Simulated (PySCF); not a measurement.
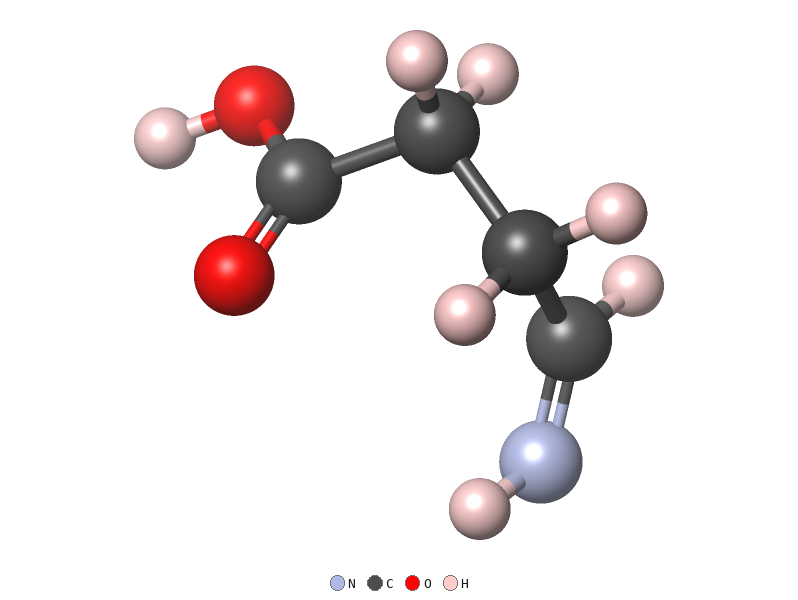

A ball-and-stick model of a molecule. Double and triple bonds are drawn as two and three sticks.

The geometry was computed by an optimisation with GFN2-xTB. No frequency run is at hand to confirm it as a minimum.

Identify the structure.

It has 14 atoms: 4 carbon, 7 hydrogen, 1 nitrogen and 2 oxygen (C4H7NO2). Its SMILES string is `[H]/N=C\CCC(=O)O`. It has no ring. Among its groups: carboxylic acid, imine. This geometry has C1 symmetry. Coordination: 1 N bent; 2 C trigonal planar; 2 C tetrahedral; 1 O bent.

More results for the same structure follow; atom numbers are the same in all pictures, views and colours differ.

## Electronic properties

No frequency run is at hand to confirm it as a minimum. Method: B3LYP/pcJ-1, gas phase (PySCF 2.14.0).

What does the calculation give?

- dipole moment: 2.89 D
- HOMO energy (Kohn–Sham orbital): −7.05 eV
- LUMO energy (Kohn–Sham orbital): −0.43 eV
- HOMO–LUMO gap: 6.62 eV

## Quadrupole coupling

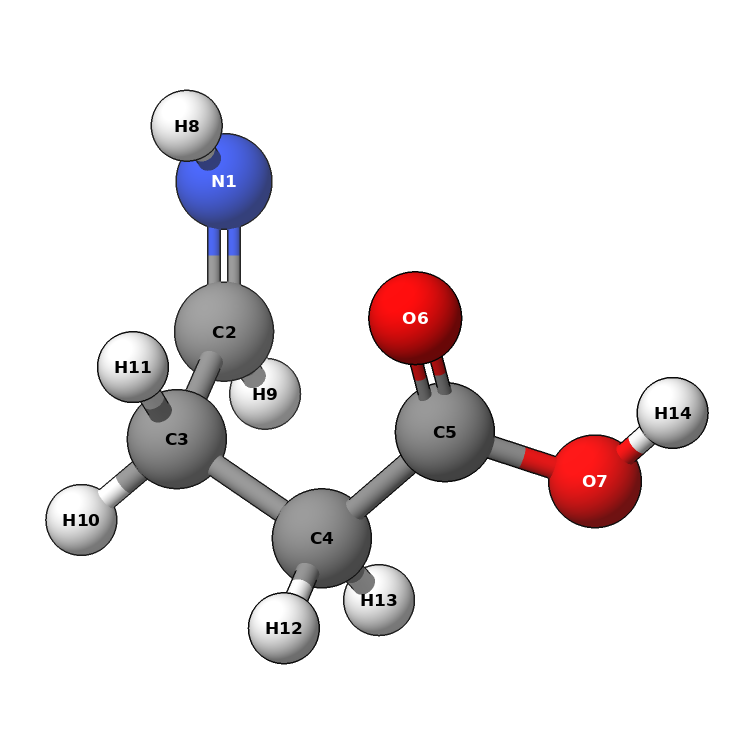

No frequency run is at hand to confirm it as a minimum. Electric field gradients from the ground-state density, B3LYP/pcJ-1 (PySCF 2.14.0), non-relativistic apart from any core potentials.

Give the largest field-gradient component, the quadrupole coupling constant and the asymmetry for 14N at N1 (Q = 20.44 mb), 17O at O6 (Q = −25.6 mb), 17O at O7 (Q = −25.6 mb), 2H at H8 (Q = 2.86 mb), 2H at H9 (Q = 2.86 mb).

| atom | V_zz (a.u.) | e²qQ/h (MHz) | η |
| --- | --- | --- | --- |
| N1 | −1.075 | −5.17 | 0.43 |
| O6 | −1.557 | 9.36 | 0.18 |
| O7 | 1.621 | −9.75 | 0.41 |
| H8 | 0.369 | 0.248 | 0.03 |
| H9 | 0.298 | 0.200 | 0.04 |

## Bond orders

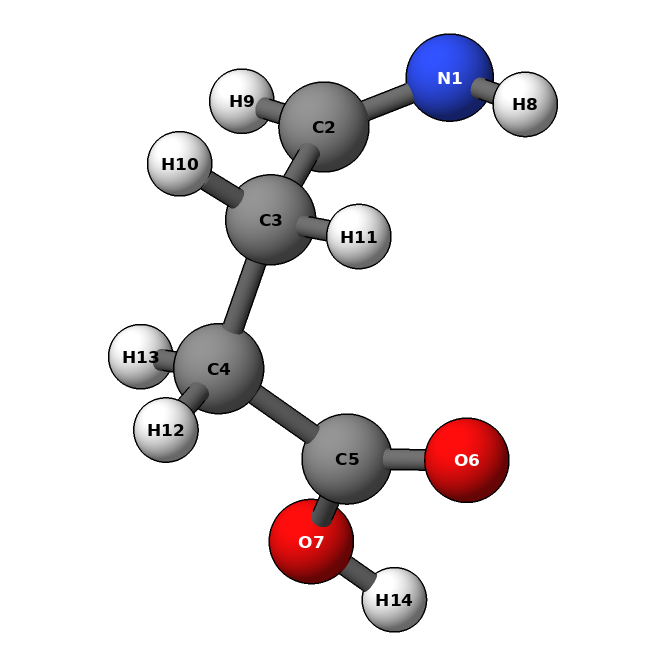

Every bond is drawn as one stick. No frequency run is at hand to confirm it as a minimum. Method: PBE0/pcSseg-1 (PySCF 2.14.0).

List the Mayer bond orders of N1–C2, N1–H8, C2–C3, C2–H9, C3–C4, C3–H10, C3–H11, C4–C5, C4–H12, C4–H13, C5–O6, C5–O7, O7–H14.

```
  bond  Mayer order  length (Å)
 N1–C2         2.07       1.250
 N1–H8         0.94       1.020
 C2–C3         0.99       1.504
 C2–H9         0.94       1.088
 C3–C4         1.03       1.531
C3–H10         0.94       1.092
C3–H11         0.94       1.093
 C4–C5         0.94       1.511
C4–H12         0.93       1.093
C4–H13         0.94       1.090
 C5–O6         1.97       1.200
 C5–O7         1.15       1.338
O7–H14         0.92       0.971
```

## Charges

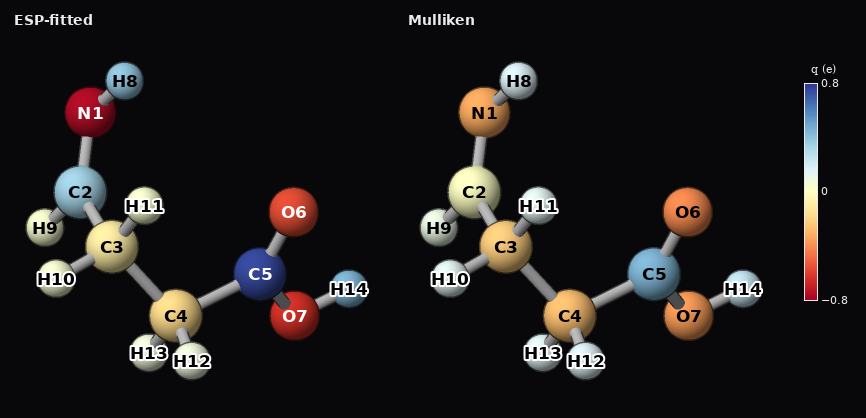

Atomic charges of one calculation by 2 schemes, on one colour scale. No frequency run is at hand to confirm it as a minimum. Computed with PBE0/pcSseg-1 (PySCF 2.14.0).

**Which scheme gives the most polar picture (largest mean size of the charges)?**

The ESP-fitted charges are the largest in size here.

**On which atom do the schemes disagree most?**

On N1 (from −0.75 to −0.32 e).

List the charges (e), one line for each set of equivalent atoms.

| atom | ESP-fitted | Mulliken |
| --- | --- | --- |
| N1 | −0.75 | −0.32 |
| C2 | 0.34 | 0.01 |
| C3 | −0.09 | −0.21 |
| C4 | −0.17 | −0.26 |
| C5 | 0.75 | 0.44 |
| O6 | −0.56 | −0.40 |
| O7 | −0.64 | −0.36 |
| H8 | 0.39 | 0.16 |
| H9 | 0.04 | 0.11 |
| H10 | 0.05 | 0.14 |
| H11 | 0.04 | 0.14 |
| H12 | 0.08 | 0.17 |
| H13 | 0.08 | 0.15 |
| H14 | 0.45 | 0.24 |

Mulliken values depend strongly on the basis set and can even reverse the polarity of a bond.

Wall times with 14 atoms in the input: PBE0/pcSseg-1 NMR shielding, 16 s; B3LYP/pcJ-1 indirect spin-spin coupling, 61 s. They ran on one thread of Arm Neoverse V1. The times give a sense of scale, and aren't a controlled comparison. The hosts were shared with other jobs, which can slow a run.
